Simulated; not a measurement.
## LaSb: Wannier-function calculation

LaSb (P6₃/mmc, 4 atoms in the cell), computed with maximally localised Wannier functions of HSE06 bands, plane waves, PAW (unnamed code).

The structure was built on a prototype by a generator. The run did not end well. The geometry comes from this level: r2SCAN. It belongs to a series of runs on one base structure; here: all s p, disentangled. Figures and captions count atoms from 1; the log counts them from 0 in places.

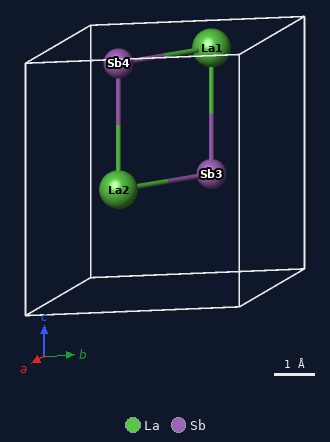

*The input geometry (ball-and-stick view of the cell of the calculation, seen slightly off an axis; atoms are numbered from 1 in the order of the input). An atom can appear more than once, as a periodic image.*

Near neighbours in the periodic cell (some may lie outside the picture): La has 5 Sb at 3.21 to 3.25 Å; Sb has 5 La at 3.21 to 3.25 Å.

Input file:
```yaml
crystal:
  lattice:
    - [5.5550743633, 0.0, 0.0]
    - [-2.7775371816, 4.8108355186, 0.0]
    - [0.0, 0.0, 6.5014741792]
  atoms:
    - { symbol: La, position: [0.3333333333, 0.6666666667, -0.062499016] }
    - { symbol: La, position: [0.6666666667, 0.3333333333, 0.437500984] }
    - { symbol: Sb, position: [0.3333333333, 0.6666666667, 0.437499016] }
    - { symbol: Sb, position: [0.6666666667, 0.3333333333, 0.937499016] }
kpoints:
  mp_grid: { grid: [6, 6, 4] }
  band_path:
    path:
      - [0.0, 0.0, 0.0]
      - [0.5, 0.0, 0.0]
      - [0.3333333333, 0.3333333333, 0.0]
      - [0.0, 0.0, 0.5]
      - [0.5, 0.0, 0.5]
      - [0.3333333333, 0.3333333333, 0.5]
    npoints: 1
hamiltonian:
  xc: hse06
scf:
  occupations: { method: fermi_dirac, width: 0.02 }
  n_extra_bands: 16
output:
  forces: false
  stress: false
  eigenvalues: true
  wannier:
    kmesh: [6, 6, 4]
    projections:
      - { species: Sb, l: s, shell: 5 }
      - { species: Sb, l: p, shell: 5 }
      - { species: La, l: s, shell: 6 }
      - { species: La, l: p, shell: 6 }
    minimise: true
    write_hr: true
    conv_tol: 1.0e-08
    max_iter: 3000
    disentanglement: { window: [-18.91, 23.2], frozen_window: [-0.91, 8.7] }
```

Run as:
```bash
dft run input.yaml --threads 4 --pin off --max-ram 3686MiB --backend cpu --events-out ev --progress --plain --runs-dir out
```

Log:
```
Warning: the atoms were moved onto the symmetric positions of the space group found under crystal.symmetry.tolerance 1.0e-5 (fractional; no operation is sought that the atoms, as they stand in a round, miss by more than twice it, and no atom is moved by as much as it), and the run uses the moved positions. Before a round's move an operation carried an atom to 1.28e-5 Å from where it should land, the largest such distance. Atom 0 (counting from 0) moved farthest, by 6.40e-6 Å; the longest move in fractions of the cell, of whichever atom, is 0.09 of the tolerance, in 1 round. To run the atoms as typed, lower crystal.symmetry.tolerance until the operations that they miss are no longer found, or set crystal.symmetry.detect: false (a key that needs symmetry detection or time reversal refuses this as the deck is read). The positions used, in the order of the run's atom list: position: [0.3333333333333333, 0.6666666666666666, -0.06250000000000003]; position: [0.6666666666666666, 0.3333333333333333, 0.4375]; position: [0.3333333333333333, 0.6666666666666666, 0.4375]; position: [0.6666666666666666, 0.3333333333333333, 0.9375]; The lattice was moved too: crystal.lattice keeps the space group found at crystal.symmetry.tolerance 1.0e-5 only nearly: the operation that it misses by the most changes a squared length by the fraction 3.58e-11. The run uses the lattice that is a stretch of the typed one, with no rotation, onto the one that keeps every operation to a double's rounding (on a very oblique basis the stretch itself rounds by more); the deck's lattice vector that moved farthest moved by 4.99e-11 Å. To run the lattice as typed, set crystal.symmetry.detect: false, as for the atoms. crystal.lattice made exact, in Å and degrees: [[5.555074363340723, -2.8867431727364873e-11, 0.0], [-2.7775371816453616, 4.810835518579167, 0.0], [0.0, 0.0, 6.5014741792]]. Pasted over the deck's crystal.lattice, beside positions in fractional coordinates, it runs the same cell (given as lengths and angles, that cell in the form's own orientation, a rigid turn of the misfit's size from the one run here, for which a checkpoint.post_process_only pass over this run's state can be refused: where this run relaxes nothing, give such a pass this deck's own crystal.lattice, as typed; behind a relaxation, as crystal.lattice, the state's own cell, identity.cell in its checkpoint.json), and a matrix so pasted ends this notice, except on a very skew basis of the lattice, where the rounding of the pasted numbers themselves can read as a misfit: the cell is then moved again, and that move is told again. The lattice as run is in this notice's lattice.as_run_ang field (Run.prep()["deck_notices"] in Python, the deck_notice line of an events file, deck_notices of dft run --dry-run=json, or deck_notices in record.json in the deck's checkpoint.write directory).
La: projections on atomic orbitals take those of the free atom [Kr 4d10] 4f0 5s2 5p6 5d1 6s2, of charge +0.00 (hamiltonian.pseudopotentials.projection_atoms); the dataset's partial waves leave at most 1.9e-5 of an orbital's norm unspanned inside its sphere
La: the file doesn't list 6p, so it is added from the neutral free atom; the dataset's partial waves leave at most 2.1e-4 of an orbital's norm unspanned inside its sphere
scf.n_extra_bands = 16 over 26 filled bands (N_el = 52.0): the run solves 42 bands
Engine: dft, aarch64-unknown-linux-gnu
Pseudopotentials: kind: paw
Pseudopotential: La, paw, valence charge 11, recommended cutoff 420 eV (normal), La.paw
Pseudopotential: Sb, paw, valence charge 15, recommended cutoff 420 eV (normal), Sb.paw
Functional definition: HSE06
  parameter a = 0.25
  parameter omega = 0.11/bohr
  exchange = pbe_x - a*pbe_x_sr(omega) + a*exact_x_sr(omega)
  correlation = pbe_c
Crystal: 4 atoms, lattice volume = 173.749 Å³
Basis set: ecut = 420 eV, 3405 PW (Γ)
Bands: 42, of which v1, the nominal top of the filled ones, is band 26 counted from 1 (25 counted from 0)
Symmetry: 24 space group operations
Space group: P63/mmc (ITA 194), of the structure as read, at distance tolerance 5.6e-5 Å
k-points: 21 of 144
Non-local potential: La, projectors of the file, l = 0: 3, l = 1: 2, l = 2: 2, l = 3: 3
Non-local potential: Sb, projectors of the file, l = 0: 2, l = 1: 2, l = 2: 2, l = 3: 2
PAW form: soft (Blöchl's): semilocal exchange-correlation on the pseudo side does not see the compensation charge
PAW frozen core: La, regenerated for the run's functional, and the local potential with it (the file was generated under x = pbe(κ = 0.804, μ = 0.2195149727645171), c = pbe(β = 0.06672455060314922))
PAW frozen core: Sb, regenerated for the run's functional, and the local potential with it (the file was generated under x = pbe(κ = 0.804, μ = 0.2195149727645171), c = pbe(β = 0.06672455060314922))
PAW one-centre angular grid: La, 590 points (default); XC on 64 Gauss nodes
PAW one-centre angular grid: Sb, 590 points (default); XC on 64 Gauss nodes
Initial density: superposition of atomic densities (neutral atoms: chi_scale 0, normalization atom), corrected by the library's trained network
Initial wavefunctions: pseudopotential atomic-orbital guess
Functional: x = pbe(κ = 0.804, μ = 0.2195149727645171), c = pbe(β = 0.06672455060314922), warm-up for x = pbe(κ = 0.804, μ = 0.2195149727645171) + 0.25 (exact − pbe) at short range (hse, ω = 0.20786987370883472 Å⁻¹), c = pbe(β = 0.06672455060314922); HSE06 as pw.x's `hse` composes it (authors' and Libxc's form: `xc: wpbeh`)
SCF iter   1: F=—  HF=-25473.278697 eV  |F-HF|=—  |Δ(HF+E_count)|=         —  Δρ=2.04e-3  dr2=8.65e-3  ethr=1.77e-3  ⟨swp⟩=6.2  Hψ=3805  notcnv=0
preconditioner: auto → none  [insulator: Δε(μ)=0.293 eV  Ē_g=4.904 eV  σ=0.020 eV  W_gap=0.55  n_scr=22 (ndim 8)  ℏωp=11.3 eV  f_vac=0.119  D(μ)=0.41/eV (n_scr^D=0)]
iter 2 solved again at ethr=1.32e-6 eV; its pass at ethr=1.66e-5 eV (dr2=6.88e-4 eV) is discarded
SCF iter   2: F=—  HF=-25473.280389 eV  |F-HF|=—  |Δ(HF+E_count)|=   1.69e-3  Δρ=7.41e-4  dr2=6.95e-4  ethr=1.32e-6  ⟨swp⟩=2.3  Hψ=4840  notcnv=0  defer=2
SCF iter   3: F=—  HF=-25473.281027 eV  |F-HF|=—  |Δ(HF+E_count)|=   6.38e-4  Δρ=3.25e-4  dr2=1.23e-4  ethr=1.32e-6  ⟨swp⟩=5.5  Hψ=1862  notcnv=0
SCF iter   4: F=—  HF=-25473.281185 eV  |F-HF|=—  |Δ(HF+E_count)|=   1.58e-4  Δρ=1.30e-4  dr2=2.04e-5  ethr=2.37e-7  ⟨swp⟩=4.8  Hψ=2112  notcnv=0
SCF iter   5: F=—  HF=-25473.281224 eV  |F-HF|=—  |Δ(HF+E_count)|=   3.92e-5  Δρ=1.65e-5  dr2=6.17e-7  ethr=3.93e-8  ⟨swp⟩=3.8  Hψ=1632  notcnv=0
SCF iter   6: F=—  HF=-25473.281226 eV  |F-HF|=—  |Δ(HF+E_count)|=   1.75e-6  Δρ=9.37e-6  dr2=3.35e-7  ethr=1.19e-9  ⟨swp⟩=5.9  Hψ=2492  notcnv=0
SCF iter   7: F=—  HF=-25473.281226 eV  |F-HF|=—  |Δ(HF+E_count)|=  9.68e-10  Δρ=1.46e-6  dr2=3.10e-9  ethr=6.44e-10  ⟨swp⟩=5.0  Hψ=1757  notcnv=0
SCF iter   8: F=—  HF=-25473.281226 eV  |F-HF|=—  |Δ(HF+E_count)|=   9.63e-9  Δρ=1.26e-6  dr2=7.72e-9  ethr=5.95e-12  ⟨swp⟩=6.2  Hψ=2394  notcnv=0
SCF iter   9: F=-25473.281226 eV  HF=-25473.281226 eV  |F-HF|=7.20e-10  |Δ(HF+E_count)|=   1.92e-9  Δρ=4.75e-7  dr2=8.90e-10  ethr=5.95e-12  ⟨swp⟩=5.1  Hψ=1817  notcnv=0
SCF 1 converged in 9 iterations: F = -25473.281226 eV  dr2 = 8.90e-10
  greatest PAW one-centre occupation: 0.995 electrons in one spin orbital (limit 2), on the Sb atom at site 3 (counted from 0), in its partial waves of l = 2
Initial density: handed on by an earlier stage of this run
Initial wavefunctions: those handed on with the density
Functional: x = pbe(κ = 0.804, μ = 0.2195149727645171) + 0.25 (exact − pbe) at short range (hse, ω = 0.20786987370883472 Å⁻¹), c = pbe(β = 0.06672455060314922); HSE06 as pw.x's `hse` composes it (authors' and Libxc's form: `xc: wpbeh`)
Exchange kernel: α = 0.2500, screened, ω = 0.2079 Å⁻¹, Wigner–Seitz truncation, v(0) = 1046.9175 eV·Å³, q-mesh 6×6×4, nearest image of the exchange supercell L = 26.01 Å, pair-density grid 25×25×32, without the augmentation charges, whose exchange is taken in its separable form by FFT convolution over the k-point mesh (sized by the pseudopotential files, 36×36×45 at the most), smooth part of the exact exchange by density-matrix convolution
Frozen-core exchange: fock
iter 1 solved again at ethr=1.46e-4 eV; its pass at ethr=1.00e-1 eV (dr2=7.59e-2 eV) is discarded
SCF iter   1: F=—  HF=-25491.519544 eV  |F-HF|=—  |Δ(HF+E_count)|=         —  Δρ=5.76e-3  dr2=1.41e-1  ethr=1.46e-4  ⟨swp⟩=8.5  Hψ=5449  notcnv=0
eigensolver tolerance schedule calibrated: the retry pair's looser diagonalisation under-reported the residual by θ = 0.41 (0.14/decade); ethr = c·dr2/N_el runs at the constant in force after the calibration composes with the one it found (an armed cap, an earlier calibration), c = 4.8e-2
preconditioner: auto → none  [insulator: Δε(μ)=0.140 eV  Ē_g=7.440 eV  σ=0.020 eV  W_gap=0.94  n_scr=22 (ndim 8)  ℏωp=11.3 eV  f_vac=0.110  D(μ)=0.06/eV (n_scr^D=0)]
SCF iter   2: F=—  HF=-25491.464713 eV  |F-HF|=—  |Δ(HF+E_count)|=   5.48e-2  Δρ=1.64e-3  dr2=7.13e-3  ethr=1.18e-4  ⟨swp⟩=6.9  Hψ=3501  notcnv=0
preconditioner: auto → Kerker (q_TF=auto, 2.231 Å⁻¹)  [metal: Δε(μ)=0.035 eV  Ē_g=7.007 eV  σ=0.020 eV  W_gap=0.39  n_scr=22 (ndim 8)  ℏωp=11.3 eV  f_vac=0.110  D(μ)=0.39/eV (n_scr^D=0)]
SCF iter   3: F=—  HF=-25491.490067 eV  |F-HF|=—  |Δ(HF+E_count)|=   2.54e-2  Δρ=1.40e-3  dr2=2.73e-3  ethr=4.81e-6  ⟨swp⟩=7.5  Hψ=3672  notcnv=0
SCF iter   4: F=—  HF=-25491.489483 eV  |F-HF|=—  |Δ(HF+E_count)|=   5.84e-4  Δρ=8.04e-4  dr2=7.90e-4  ethr=2.45e-6  ⟨swp⟩=5.9  Hψ=2857  notcnv=0
SCF iter   5: F=—  HF=-25491.489377 eV  |F-HF|=—  |Δ(HF+E_count)|=   1.05e-4  Δρ=8.66e-5  dr2=1.76e-4  ethr=6.70e-7  ⟨swp⟩=3.0  Hψ=1691  notcnv=0
SCF iter   6: F=—  HF=-25491.490794 eV  |F-HF|=—  |Δ(HF+E_count)|=   1.42e-3  Δρ=2.31e-4  dr2=2.72e-4  ethr=1.76e-8  ⟨swp⟩=7.7  Hψ=3912  notcnv=0  defer=24
SCF iter   7: F=-25491.490693 eV  HF=-25491.490698 eV  |F-HF|=5.24e-6  |Δ(HF+E_count)|=   9.58e-5  Δρ=4.62e-5  dr2=1.11e-5  ethr=1.76e-8  ⟨swp⟩=5.6  Hψ=2649  notcnv=0
SCF 2 stopped early in 7 iterations: F = -25491.490693 eV  dr2 = 1.11e-5
hybrid outer 1: dexx = +3.166e-2 eV, tail = 1.02e-4 eV
Exchange kernel: α = 0.2500, screened, ω = 0.2079 Å⁻¹, Wigner–Seitz truncation, v(0) = 1046.9175 eV·Å³, q-mesh 6×6×4, nearest image of the exchange supercell L = 26.01 Å, pair-density grid 25×25×32, without the augmentation charges, whose exchange is taken in its separable form by FFT convolution over the k-point mesh (sized by the pseudopotential files, 36×36×45 at the most), smooth part of the exact exchange by density-matrix convolution
Frozen-core exchange: fock
SCF iter   1: F=—  HF=-25491.489683 eV  |F-HF|=—  |Δ(HF+E_count)|=         —  Δρ=4.14e-5  dr2=1.01e-5  ethr=9.80e-7  ⟨swp⟩=8.7  Hψ=3285  notcnv=0
preconditioner: auto → none  [insulator: Δε(μ)=0.111 eV  Ē_g=6.942 eV  σ=0.020 eV  W_gap=0.87  n_scr=22 (ndim 8)  ℏωp=11.3 eV  f_vac=0.111  D(μ)=0.11/eV (n_scr^D=0)]
iter 2 solved again at ethr=1.00e-9 eV; its pass at ethr=1.58e-8 eV (dr2=5.22e-7 eV) is discarded
SCF iter   2: F=—  HF=-25491.489680 eV  |F-HF|=—  |Δ(HF+E_count)|=   2.47e-6  Δρ=1.70e-5  dr2=6.68e-7  ethr=1.00e-9  ⟨swp⟩=5.0  Hψ=3424  notcnv=0
SCF iter   3: F=-25491.489681 eV  HF=-25491.489681 eV  |F-HF|=2.00e-8  |Δ(HF+E_count)|=   8.77e-7  Δρ=5.25e-6  dr2=5.97e-8  ethr=9.73e-10  ⟨swp⟩=6.7  Hψ=2969  notcnv=0  defer=27
SCF 3 converged in 3 iterations: F = -25491.489681 eV  dr2 = 5.97e-8
```

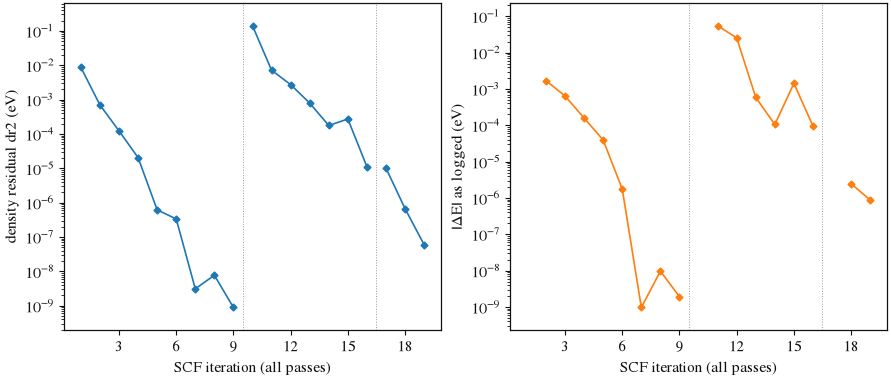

*Convergence of the self-consistent field: density residual dr2 and size of the energy change against the SCF iteration. The run starts with a semilocal functional; after that each stretch between dotted lines is one SCF of the hybrid functional between two exact rebuilds of the exchange operator by the outer loop. Early passes are stopped at a loose threshold.*

The passes take 9, 7 and 3 iterations.

```
hybrid outer 2: dexx = +1.225e-6 eV, tail = 1.42e-7 eV, Δε = 4.84e-3 eV (about 3.18e-4 eV left of the loop's levels)
NSCF: frozen V_eff on 6 k-points
NSCF: frozen V_eff on 25 k-points
```

What the run reported:

| quantity | value |
| --- | --- |
| outcome | stopped at the time limit |
| space group (tolerance 0.01 Å) | P6₃/mmc (194) |
| hardware | 4 threads of Arm Neoverse V1, 24 GiB of memory available, shared host |
| wall time | 8.7 min (CPU time 33 min) |
| peak memory | 3 GiB |

What went wrong:

The run was cut off by its time limit, so the output is incomplete. Warnings of the run: the structure was made exactly symmetric.
